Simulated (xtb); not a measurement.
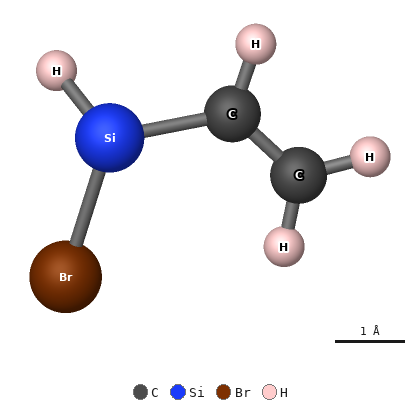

*The input geometry (ball-and-stick view, seen on its broad side).*

Run report: C$_{2}$H$_{4}$BrSi, frequency calculation

System: C$_{2}$H$_{4}$BrSi, multiplicity 2.
Method: GFN1-xTB (xtb 6.7.1).

The geometry was optimised with GFN1-xTB.

### The input (geom.xyz)
```
8

C     -0.18283     1.34032    -0.11357
C      0.45721     0.28115     0.42484
Si     0.43217    -1.47332    -0.19238
Br    -1.23996    -1.90566    -1.61673
H     -0.90512     1.23615    -0.91444
H     -0.01865     2.35514     0.23044
H      1.17221     0.51787     1.21874
H      0.28498    -2.35166     0.96311
```

### File detailed.inp
```
$hess
   sccacc=100
$end
```

Command:
```bash
xtb geom.xyz --gfn 1 --hess -c 0 -u 1 -I detailed.inp > geom.out 2> xtb.err
```

### Log
```
* xtb version 6.7.1
   ID    Z sym.   atoms
    1    6 C      1, 2
    2   14 Si     3
    3   35 Br     4
    4    1 H      5-8

           -------------------------------------------------
          |                Calculation Setup                |
           -------------------------------------------------

          program call               : xtb geom.xyz --gfn 1 --hess -c 0 -u 1 -I detailed.inp
          coordinate file            : geom.xyz
          omp threads                :                     1

           -------------------------------------------------
          |                 G F N 1 - x T B                 |
           -------------------------------------------------

      * Hamiltonian:
        H0-scaling (s, p, d)           1.850000    2.250000    2.000000
        zeta-weighting                 0.000000
      * Dispersion:
        s8                             2.400000
        a1                             0.630000
        a2                             5.000000
        s9                             0.000000
      * Repulsion:
        kExp                           1.500000
        rExp                           1.000000
      * Coulomb:
        alpha                          2.000000
        third order                    atomic
        anisotropic                    false
      * Halogen bond correction:
        rad-scale                      1.300000
        damping                        0.440000

          ...................................................
          :                      SETUP                      :
          :.................................................:
          :  # basis functions                  36          :
          :  # atomic orbitals                  34          :
          :  # shells                           18          :
          :  # electrons                        23          :
          :  # halogen bonds                     0          :
          :  max. iterations                   250          :
          :  Hamiltonian                  GFN1-xTB          :
          :  restarted?                      false          :
          :  GBSA solvation                  false          :
          :  PC potential                    false          :
          :  electronic temp.          300.0000000     K    :
          :  accuracy                    1.0000000          :
          :  -> integral cutoff          0.2500000E+02      :
          :  -> integral neglect         0.1000000E-07      :
          :  -> SCF convergence          0.1000000E-05 Eh   :
          :  -> wf. convergence          0.2000000E-04 e    :
          :  Broyden damping             0.4000000          :
          :  net charge                          0          :
          :  unpaired electrons                  1          :
          ...................................................

 iter      E             dE          RMSdq      gap      omega  full diag
   1    -12.0221703 -0.120222E+02  0.815E+00    1.81       0.0  T
   2    -12.0887095 -0.665393E-01  0.508E+00    1.83       1.0  T
   3    -12.1412149 -0.525054E-01  0.316E+00    1.77       1.0  T
   4    -12.1906831 -0.494683E-01  0.386E-01    1.77       1.0  T
   5    -12.1911827 -0.499574E-03  0.130E-01    1.83       1.0  T
   6    -12.1912782 -0.954599E-04  0.564E-02    1.81       1.0  T
   7    -12.1912869 -0.874788E-05  0.183E-02    1.82       1.9  T
   8    -12.1912880 -0.107193E-05  0.265E-03    1.82      13.3  T
   9    -12.1912880 -0.153584E-07  0.789E-04    1.82      44.8  T
  10    -12.1912880 -0.636116E-08  0.233E-04    1.82     151.9  T
  11    -12.1912880 -0.461222E-09  0.559E-05    1.82     632.8  T
  12    -12.1912880 -0.305764E-10  0.165E-05    1.82    2142.5  T

   *** convergence criteria satisfied after 12 iterations ***

         #    Occupation            Energy/Eh            Energy/eV
      -------------------------------------------------------------
         1        2.0000           -0.7114008             -19.3582
       ...           ...                  ...                  ...
         6        2.0000           -0.4956958             -13.4886
         7        2.0000           -0.4681248             -12.7383
         8        2.0000           -0.4557029             -12.4003
         9        2.0000           -0.4542542             -12.3609
        10        2.0000           -0.4459648             -12.1353
        11        2.0000           -0.4331575             -11.7868
        12        1.0000           -0.3240200              -8.8170 (HOMO)
        13                         -0.2573012              -7.0015 (LUMO)
        14                         -0.1991277              -5.4185
        15                         -0.1720134              -4.6807
        16                         -0.1433232              -3.9000
        17                         -0.1157164              -3.1488
       ...                                ...                  ...
        34                          1.3116333              35.6914
      -------------------------------------------------------------
                  HL-Gap            0.0667188 Eh            1.8155 eV
             Fermi-level           -0.3346246 Eh           -9.1056 eV

 SCC (total)                   0 d,  0 h,  0 min,  0.020 sec
 SCC setup                      ...        0 min,  0.000 sec (  0.934%)
 Dispersion                     ...        0 min,  0.000 sec (  0.334%)
 classical contributions        ...        0 min,  0.000 sec (  0.153%)
 integral evaluation            ...        0 min,  0.005 sec ( 23.089%)
 iterations                     ...        0 min,  0.006 sec ( 32.053%)
 molecular gradient             ...        0 min,  0.008 sec ( 41.762%)
 printout                       ...        0 min,  0.000 sec (  1.547%)

         :::::::::::::::::::::::::::::::::::::::::::::::::::::
         ::                     SUMMARY                     ::
         :::::::::::::::::::::::::::::::::::::::::::::::::::::
         :: total energy             -12.062463930979 Eh    ::
         :: gradient norm              0.000058220156 Eh/a0 ::
         :: HOMO-LUMO gap              1.815509665604 eV    ::
         ::.................................................::
         :: SCC energy               -12.191288003700 Eh    ::
         :: -> electrostatic           0.001683403778 Eh    ::
         :: repulsion energy           0.131931969394 Eh    ::
         :: dispersion energy         -0.003107896673 Eh    ::
         :: halogen bond corr.         0.000000000000 Eh    ::
         :: add. restraining           0.000000000000 Eh    ::
         :: total charge               0.000000000000 e     ::
         :::::::::::::::::::::::::::::::::::::::::::::::::::::

           -------------------------------------------------
          |                Numerical Hessian                |
           -------------------------------------------------
step length          :   0.00500
SCC accuracy         : 100.00000
Hessian scale factor :   1.00000
frozen atoms in %    :   0.00000    0
RMS gradient         :   0.00006
estimated CPU  time      0.01 min

writing file <hessian>.

 projected vibrational frequencies (cm⁻¹)
eigval :       -0.00    -0.00     0.00     0.00     0.00     0.00
eigval :       91.72   143.03   292.50   350.23   478.59   553.85
eigval :      656.11   692.86   850.22   960.63   988.41  1251.23
eigval :     1375.75  1535.02  2118.35  2989.02  3086.71  3125.97
           -------------------------------------------------
          |                Property Printout                |
           -------------------------------------------------

    * Orbital Energies and Occupations

         #    Occupation            Energy/Eh            Energy/eV
      -------------------------------------------------------------
         1        2.0000           -0.7114012             -19.3582
         2        2.0000           -0.6321109             -17.2006
         3        2.0000           -0.6006856             -16.3455
         4        2.0000           -0.5694870             -15.4965
         5        2.0000           -0.5340383             -14.5319
         6        2.0000           -0.4956958             -13.4886
         7        2.0000           -0.4681249             -12.7383
         8        2.0000           -0.4557031             -12.4003
         9        2.0000           -0.4542544             -12.3609
        10        2.0000           -0.4459649             -12.1353
        11        2.0000           -0.4331575             -11.7868
        12        1.0000           -0.3240199              -8.8170 (HOMO)
        13                         -0.2573012              -7.0015 (LUMO)
        14                         -0.1991277              -5.4185
        15                         -0.1720134              -4.6807
        16                         -0.1433232              -3.9000
        17                         -0.1157165              -3.1488
        18                         -0.1016391              -2.7657
        19                         -0.0978889              -2.6637
        20                         -0.0885678              -2.4101
        21                         -0.0719294              -1.9573
        22                         -0.0500895              -1.3630
        23                         -0.0413871              -1.1262
       ...                                ...                  ...
        34                          1.3116334              35.6914
      -------------------------------------------------------------
                  HL-Gap            0.0667187 Eh            1.8155 eV
             Fermi-level           -0.3346246 Eh           -9.1056 eV

  Mulliken/CM5 charges         n(s)   n(p)   n(d)
     1C    -0.04829 -0.14679   1.050  2.998  0.000
     2C    -0.11344 -0.13206   1.082  3.031  0.000
     3Si    0.20343  0.01432   1.390  1.779  0.628
     4Br   -0.07215 -0.01613   1.915  5.137  0.021
     5H     0.02462  0.07869   0.975  0.000  0.000
     6H     0.02431  0.07660   0.976  0.000  0.000
     7H     0.03490  0.09212   0.965  0.000  0.000
     8H    -0.05338  0.03323   1.053  0.000  0.000

Wiberg/Mayer (AO) data.
largest (>0.10) Wiberg bond orders for each atom

 ---------------------------------------------------------------------------
     #   Z sym  total        # sym  WBO       # sym  WBO       # sym  WBO
 ---------------------------------------------------------------------------
     1   6 C    3.982 --     2 C    1.794     5 H    0.978     6 H    0.977
                             3 Si   0.202
     2   6 C    3.962 --     1 C    1.794     3 Si   1.148     7 H    0.941
     3  14 Si   3.800 --     4 Br   1.463     2 C    1.148     8 H    0.926
                             1 C    0.202
     4  35 Br   1.564 --     3 Si   1.463
     5   1 H    1.009 --     1 C    0.978
     6   1 H    1.008 --     1 C    0.977
     7   1 H    1.008 --     2 C    0.941
     8   1 H    1.007 --     3 Si   0.926
 ---------------------------------------------------------------------------

Topologies differ in total number of bonds
Writing topology from bond orders to xtbtopo.mol

 dipole moment from electron density (au)
     X       Y       Z
   0.6352   0.0705   0.3032  total (Debye):    1.798

           -------------------------------------------------
          |               Frequency Printout                |
           -------------------------------------------------
 projected vibrational frequencies (cm⁻¹)
eigval :       -0.00    -0.00     0.00     0.00     0.00     0.00
eigval :       91.72   143.03   292.50   350.23   478.59   553.85
eigval :      656.11   692.86   850.22   960.63   988.41  1251.23
eigval :     1375.75  1535.02  2118.35  2989.02  3086.71  3125.97
 reduced masses (amu)
   1: 29.50   2: 49.77   3: 53.07   4: 61.10   5: 31.79   6: 28.54   7: 27.62   8: 10.62
   9: 12.91  10:  7.70  11: 35.31  12:  6.88  13:  8.22  14: 12.05  15:  3.98  16:  2.50
  17:  2.04  18:  3.83  19:  3.86  20:  9.47  21:  1.91  22:  1.81  23:  1.52  24:  2.11
 IR intensities (km·mol⁻¹)
   1:  1.27   2:  0.11   3:  0.41   4:  0.05   5:  0.40   6:  0.38   7:  0.41   8:  2.42
Molecule has no symmetry elements
It seems to be the C1 point group
   9: 14.81  10: 35.19  11: 46.41  12:121.37  13: 26.89  14:201.49  15: 30.82  16: 24.77
  17: 18.75  18:  3.72  19: 26.30  20:140.24  21:416.08  22: 30.93  23:  8.00  24: 19.04
 Raman intensities (Ä⁴*amu⁻¹)
   1:  0.00   2:  0.00   3:  0.00   4:  0.00   5:  0.00   6:  0.00   7:  0.00   8:  0.00
   9:  0.00  10:  0.00  11:  0.00  12:  0.00  13:  0.00  14:  0.00  15:  0.00  16:  0.00
  17:  0.00  18:  0.00  19:  0.00  20:  0.00  21:  0.00  22:  0.00  23:  0.00  24:  0.00
 output can be read by thermo (or use thermo option).
 writing <g98.out> molden fake output.
 recommended (thermochemical) frequency scaling factor: 1.0
           -------------------------------------------------
          |             Thermodynamic Functions             |
           -------------------------------------------------

c1  symmetry found (for desy threshold:  0.10E+00) used in thermo

          ...................................................
          :                      SETUP                      :
          :.................................................:
          :  # frequencies                          18      :
          :  # imaginary freq.                       0      :
          :  linear?                             false      :
          :  only rotor calc.                    false      :
          :  symmetry                               c1      :
          :  rotational number                       1      :
          :  scaling factor                  1.0000000      :
          :  rotor cutoff                   50.0000000 cm⁻¹ :
          :  imag. cutoff                  -20.0000000 cm⁻¹ :
          :.................................................:

    mode    ω/cm⁻¹     T·S(HO)/kcal·mol⁻¹    T·S(FR)/kcal·mol⁻¹   T·S(vib)
   ------------------------------------------------------------------------
       1     91.72    -1.08022 ( 91.88%)    -0.87658 (  8.12%)    -1.06369
       2    143.03    -0.82378 ( 98.53%)    -0.74504 (  1.47%)    -0.82262
       3    292.50    -0.43514 ( 99.91%)    -0.53318 (  0.09%)    -0.43522
   ------------------------------------------------------------------------

   temp. (K)  partition function   enthalpy   heat capacity  entropy
                                   cal/mol     cal/K/mol   cal/K/mol   J/K/mol
 298.15  VIB   12.2                 1910.529     12.970     11.322
         ROT  0.192E+06              888.752      2.981     27.152
         INT  0.234E+07             2799.281     15.951     38.474
         TR   0.154E+28             1481.254      4.968     40.617
         TOT                        4280.5349    20.9189    79.0910   330.9167

       T/K    H(0)-H(T)+PV         H(T)/Eh          T*S/Eh         G(T)/Eh
   ------------------------------------------------------------------------
    298.15    0.682147E-02    0.558936E-01    0.375787E-01    0.183149E-01
   ------------------------------------------------------------------------

         :::::::::::::::::::::::::::::::::::::::::::::::::::::
         ::                  THERMODYNAMIC                  ::
         :::::::::::::::::::::::::::::::::::::::::::::::::::::
         :: total free energy         -12.044148985150 Eh   ::
         ::.................................................::
         :: total energy              -12.062463930982 Eh   ::
         :: zero point energy           0.049072165397 Eh   ::
         :: G(RRHO) w/o ZPVE           -0.030757219565 Eh   ::
         :: G(RRHO) contrib.            0.018314945832 Eh   ::
         :::::::::::::::::::::::::::::::::::::::::::::::::::::

           -------------------------------------------------
          | TOTAL ENERGY              -12.062463930982 Eh   |
          | TOTAL ENTHALPY            -12.006570299002 Eh   |
          | TOTAL FREE ENERGY         -12.044148985150 Eh   |
          | GRADIENT NORM               0.000058042784 Eh/α |
          | HOMO-LUMO GAP               1.815508826160 eV   |
           -------------------------------------------------

------------------------------------------------------------------------
------------------------------------------------------------------------
 total:
 *  cpu-time:     0 d,  0 h,  0 min,  0.711 sec
 * ratio c/w:     0.988 speedup
 SCF:
 *  cpu-time:     0 d,  0 h,  0 min,  0.020 sec
 * ratio c/w:     0.995 speedup
 analytical hessian:
 *  cpu-time:     0 d,  0 h,  0 min,  0.676 sec
 * ratio c/w:     0.988 speedup
```

### File vibspectrum
```
$vibrational spectrum
#  mode     symmetry     wave number   IR intensity    selection rules
#                         cm**(-1)      (km*mol⁻¹)        IR
     1                      -0.00         0.00000          -
     2                      -0.00         0.00000          -
     3                       0.00         0.00000          -
     4                       0.00         0.00000          -
     5                       0.00         0.00000          -
     6                       0.00         0.00000          -
     7        a             91.72         0.40856         YES
     8        a            143.03         2.42172         YES
     9        a            292.50        14.80739         YES
    10        a            350.23        35.19152         YES
    11        a            478.59        46.41071         YES
    12        a            553.85       121.36738         YES
    13        a            656.11        26.89448         YES
    14        a            692.86       201.49235         YES
    15        a            850.22        30.82335         YES
    16        a            960.63        24.77344         YES
    17        a            988.41        18.74814         YES
    18        a           1251.23         3.71789         YES
    19        a           1375.75        26.29949         YES
    20        a           1535.02       140.23947         YES
    21        a           2118.35       416.08424         YES
    22        a           2989.02        30.92785         YES
    23        a           3086.71         7.99941         YES
    24        a           3125.97        19.03906         YES
$end
```

### Standard error
```
normal termination of xtb
```

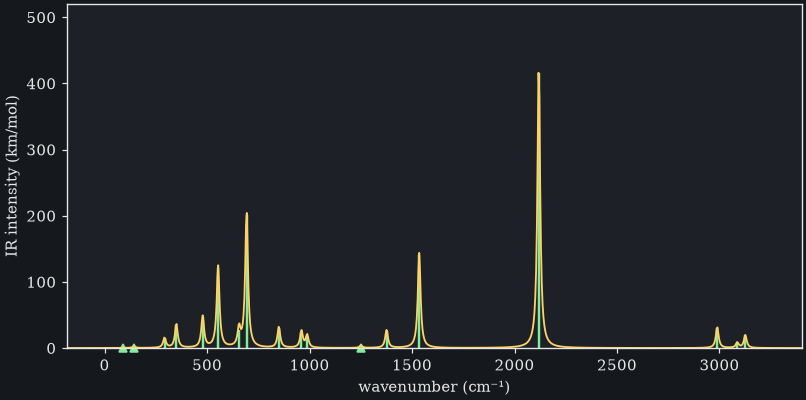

*Harmonic infrared spectrum, unscaled: sticks (degenerate modes added up, dark ones marked on the axis) with a Lorentzian envelope of 16 cm⁻¹ full width, scaled to the tallest stick.*

18 modes from 92 to 3126 cm⁻¹, none imaginary. The strongest line is at 2118 cm⁻¹ (416 km/mol).

### Key numbers

| quantity | value |
| --- | --- |
| outcome | converged |
| electrons treated | 23 |
| total energy | −12.062464 hartree |
| dispersion energy | −0.003108 hartree |
| basis functions | 36 |
| zero-point energy | 0.049072 hartree |
| dipole moment | 1.80 D |
| wavenumbers, lowest and highest | 92 and 3126 cm⁻¹ |
| hardware | 1 thread of Intel Xeon @ 2.50GHz (Skylake/Cascade Lake), 189 GiB of memory available, shared host |
| wall time | 0.77 s |
| peak memory | 0.07 GiB |

### Remarks

Settings chosen away from the usual ones: method = gfn1-xtb; task = frequencies; x = {"hess_scc_accuracy": 100}; geo = {"prev": "A"}. These settings are looser than, or depart from, a standard set-up, so the numbers are not reference values for this system. The record of the run, not the program, notes: no spin polarisation: high-spin states lie too high.
